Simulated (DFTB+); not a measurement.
## Single-point calculation of C3H5F3O

C3H5F3O, computed with GFN2-xTB, R-SCC, dispersion built in (DFTB+ 25.1).

The geometry: force field.

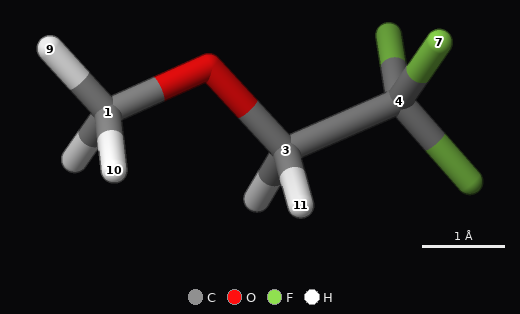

Figure 1. The structure as given in the input (stick view, seen at a tilt; atoms are numbered from 1 in the order of the input).

**The input (dftb_in.hsd)**
```
Geometry = GenFormat {
  12 C
  C O F H
     1  1     -0.506500     -1.866900      0.095400
     2  2     -0.799200     -0.496600      0.168500
     3  1      0.382700      0.292600     -0.079300
     4  1      0.068300      1.833000     -0.025400
     5  3      1.196800      2.551500     -0.271000
     6  3     -0.847000      2.164500     -0.976400
     7  3     -0.420100      2.169400      1.166400
     8  4     -0.109600     -2.149000     -0.860000
     9  4     -1.398600     -2.453800      0.279600
    10  4      0.293600     -2.177000      0.874000
    11  4      1.158400      0.115000      0.641900
    12  4      0.799000      0.072200     -1.074400
}

Hamiltonian = xTB {
  Method = "GFN2-xTB"
  Filling = Gaussian {
    Temperature [Kelvin] = 300
  }
}

Options = {
  WriteResultsTag = Yes
}

ParserOptions = {
  ParserVersion = 14
}
```

Launched with:
```bash
dftb+ > dftb.out
```

**Log**
```
|  DFTB+ development version (commit: a23bfb2)

Reading input file 'dftb_in.hsd'
Parser version: 14

--------------------------------------------------------------------------------

Processed input in HSD format written to 'dftb_pin.hsd'

Starting initialization...
--------------------------------------------------------------------------------
OpenMP threads:              1
Chosen random seed:          126828737
Current stacksize:           unlimited
Mode:                        Static calculation
Self consistent charges:     Yes
SCC-tolerance:                 0.100000E-04
Max. scc iterations:                    100
Shell resolved Hubbard:      Yes
Spin polarisation:           No
Nr. of up electrons:            22.000000
Nr. of down electrons:          22.000000
Periodic boundaries:         No
Electronic solver:           Relatively robust
Mixer:                       Broyden mixer
Mixing parameter:                  0.200000
Nr. of chrg. vec. in memory:            100
Max. SCC-cycles:                        100
tblite library version:      0.3.0
-> parametrization:          GFN2-xTB
-> repulsion:                Yes
-> dispersion:               Yes
-> halogen bonding:          No
-> electrostatics:           Yes
   -> isotropic:             Yes
   -> anisotropic:           Yes
   -> third-order:           Yes
Electronic temperature:              0.950045E-03 H      0.258520E-01 eV
Initial charges:             Set automatically (system chrg:   0.000E+00)
Included shells:             C:  s, p
                             O:  s, p
                             F:  s, p
                             H:  s
Extra options:
                             Mulliken analysis

--------------------------------------------------------------------------------

***  Geometry step: 0

 iSCC Total electronic   Diff electronic      SCC error
    1   -0.27080267E+02    0.00000000E+00    0.12155018E+01
    2   -0.27279443E+02   -0.27080267E+02    0.62439720E+00
    3   -0.27330276E+02   -0.19917532E+00    0.19128550E+00
    4   -0.27337907E+02   -0.50833453E-01    0.30162781E+00
    5   -0.27344391E+02   -0.76306914E-02    0.97178682E-01
    6   -0.27350487E+02   -0.64836962E-02    0.16968353E-01
    7   -0.27351251E+02   -0.60968076E-02    0.83070090E-02
    8   -0.27351863E+02   -0.76392572E-03    0.60694660E-02
    9   -0.27351988E+02   -0.61218816E-03    0.18796457E-02
   10   -0.27351973E+02   -0.12490127E-03    0.89895050E-03
   11   -0.27351959E+02    0.15675071E-04    0.41438167E-03
   12   -0.27351947E+02    0.13575445E-04    0.45821110E-04
   13   -0.27351946E+02    0.12225679E-04    0.23990005E-04
   14   -0.27351946E+02    0.94923427E-06    0.16136421E-04
   15   -0.27351946E+02   -0.20441542E-06    0.14067983E-05

Total Energy:                      -27.2234347709 H         -740.7874 eV
Extrapolated to 0K:                -27.2234347709 H         -740.7874 eV
Total Mermin free energy:          -27.2234347709 H         -740.7874 eV
Force related energy:              -27.2234347709 H         -740.7874 eV

--------------------------------------------------------------------------------
--------------------------------------------------------------------------------
--------------------------------------------------------------------------------
Missing                                +       0.01 (100.0%)       0.01 (100.0%)
Total                                  =       0.01 (100.0%)       0.01 (100.0%)
--------------------------------------------------------------------------------
```

**File detailed.out**
```
Gaussian distribution function

Calculation with static geometry

********************************************************************************
 iSCC Total electronic   Diff electronic      SCC error
   15   -0.27351946E+02   -0.20441542E-06    0.14067983E-05
********************************************************************************

 Total charge:    -0.00000000

 Atomic gross charges (e)
 Atom           Charge
    1       0.03771108
    2      -0.28341053
    3       0.05821765
    4       0.47568849
    5      -0.20166478
    6      -0.19207691
    7      -0.17598862
    8       0.04198390
    9       0.07666801
   10       0.02490107
   11       0.07056431
   12       0.06740633

Nr. of electrons (up):     44.00000000
Atom populations (up)
 Atom       Population
    1       3.96228892
    2       6.28341053
    3       3.94178235
    4       3.52431151
    5       7.20166478
    6       7.19207691
    7       7.17598862
    8       0.95801610
    9       0.92333199
   10       0.97509893
   11       0.92943569
   12       0.93259367

l-shell populations (up)
 Atom Sh.   l       Population
    1   1   0       1.02480324
    1   2   1       2.93748568
    2   1   0       1.68037170
    2   2   1       4.60303883
    3   1   0       1.03468036
    3   2   1       2.90710200
    4   1   0       1.00183739
    4   2   1       2.52247413
    5   1   0       1.78069776
    5   2   1       5.42096702
    6   1   0       1.77780604
    6   2   1       5.41427088
    7   1   0       1.76527831
    7   2   1       5.41071031
    8   1   0       0.95801610
    9   1   0       0.92333199
   10   1   0       0.97509893
   11   1   0       0.92943569
   12   1   0       0.93259367

Orbital populations (up)
 Atom Sh.   l   m       Population  Label
    1   1   0   0       1.02480324  s
    1   2   1  -1       0.82335674  p_y
    1   2   1   0       1.06032539  p_z
    1   2   1   1       1.05380355  p_x
    2   1   0   0       1.68037170  s
    2   2   1  -1       1.23921909  p_y
    2   2   1   0       1.91954863  p_z
    2   2   1   1       1.44427111  p_x
    3   1   0   0       1.03468036  s
    3   2   1  -1       0.90919457  p_y
    3   2   1   0       1.07828356  p_z
    3   2   1   1       0.91962387  p_x
    4   1   0   0       1.00183739  s
    4   2   1  -1       0.99805622  p_y
    4   2   1   0       0.75862379  p_z
    4   2   1   1       0.76579412  p_x
    5   1   0   0       1.78069776  s
    5   2   1  -1       1.83152941  p_y
    5   2   1   0       1.94475974  p_z
    5   2   1   1       1.64467788  p_x
    6   1   0   0       1.77780604  s
    6   2   1  -1       1.93619715  p_y
    6   2   1   0       1.73098754  p_z
    6   2   1   1       1.74708619  p_x
    7   1   0   0       1.76527831  s
    7   2   1  -1       1.93082702  p_y
    7   2   1   0       1.59025630  p_z
    7   2   1   1       1.88962699  p_x
    8   1   0   0       0.95801610  s
    9   1   0   0       0.92333199  s
   10   1   0   0       0.97509893  s
   11   1   0   0       0.92943569  s
   12   1   0   0       0.93259367  s

Fermi level:                        -0.2513059193 H           -6.8384 eV
Band energy:                       -27.3005931980 H         -742.8869 eV
TS:                                  0.0000000000 H            0.0000 eV
Band free energy (E-TS):           -27.3005931980 H         -742.8869 eV
Extrapolated E(0K):                -27.3005931980 H         -742.8869 eV
Input / Output electrons (q):     44.0000000000     44.0000000000

Energy H0:                         -27.3953769258 H         -745.4661 eV
Energy SCC:                          0.0434305793 H            1.1818 eV
Total Electronic energy:           -27.3519463464 H         -744.2843 eV
Repulsive energy:                    0.1341305150 H            3.6499 eV
Total energy:                      -27.2234347709 H         -740.7874 eV
Extrapolated to 0:                 -27.2234347709 H         -740.7874 eV
Total Mermin free energy:          -27.2234347709 H         -740.7874 eV
Force related energy:              -27.2234347709 H         -740.7874 eV

Non-constrained calculation

SCC converged

Dipole moment:    0.75891548   -1.37049833   -0.11395584 au
Dipole moment:    1.92897091   -3.48345958   -0.28964687 Debye
```

**File band.out**
```
 KPT            1  SPIN            1  KWEIGHT    1.0000000000000000
     1    -24.1383  2.00000
     2    -23.8960  2.00000
     3    -23.6856  2.00000
     4    -19.9925  2.00000
     5    -19.1346  2.00000
     6    -18.0414  2.00000
     7    -17.5783  2.00000
     8    -17.1540  2.00000
     9    -17.0763  2.00000
    10    -16.9471  2.00000
    11    -15.8681  2.00000
    12    -15.7593  2.00000
    13    -15.1101  2.00000
    14    -15.0621  2.00000
    15    -14.9911  2.00000
    16    -14.8466  2.00000
    17    -14.7268  2.00000
    18    -14.6708  2.00000
    19    -14.1011  2.00000
    20    -13.4955  2.00000
    21    -13.2753  2.00000
    22    -11.8928  2.00000
    23     -1.7840  0.00000
    24     -0.3411  0.00000
    25      0.8575  0.00000
    26      1.5515  0.00000
    27      1.6427  0.00000
    28      1.9161  0.00000
    29      2.7331  0.00000
    30      4.3394  0.00000
    31      4.7953  0.00000
    32      5.2279  0.00000
    33      6.0575  0.00000
```

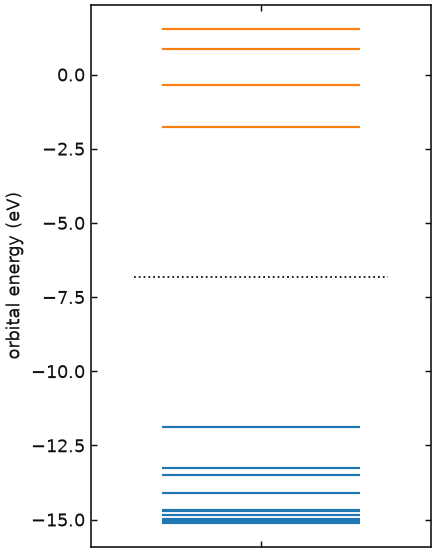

Figure 2. Orbital energies near the frontier; the dotted line parts filled from empty levels, and levels within 0.02 eV of each other stand side by side. Highest filled −11.89 eV, lowest empty −1.78 eV, 10.11 eV apart.

**Results in brief**

```json
{"quantity": "outcome", "value": "converged"}
{"quantity": "Mermin free energy", "value": "−27.223435 hartree"}
{"quantity": "basis functions", "value": "33"}
{"quantity": "HOMO", "value": "−11.89 eV"}
{"quantity": "LUMO", "value": "−1.78 eV"}
{"quantity": "dipole moment", "value": "3.99 D"}
{"quantity": "hardware", "value": "1 thread of Intel Xeon (Granite Rapids), 64 GiB of memory available, shared host"}
{"quantity": "peak memory", "value": "0.071 GiB"}
```

**Notes**

Settings chosen away from the usual ones: electronic_temperature.

Time and hardware: the DFTB+ run behind this (12 atoms in its input) needed 0.04 s on one thread of Intel Xeon 6975P-C (Granite Rapids). The machine was shared with other jobs, which can slow a run.
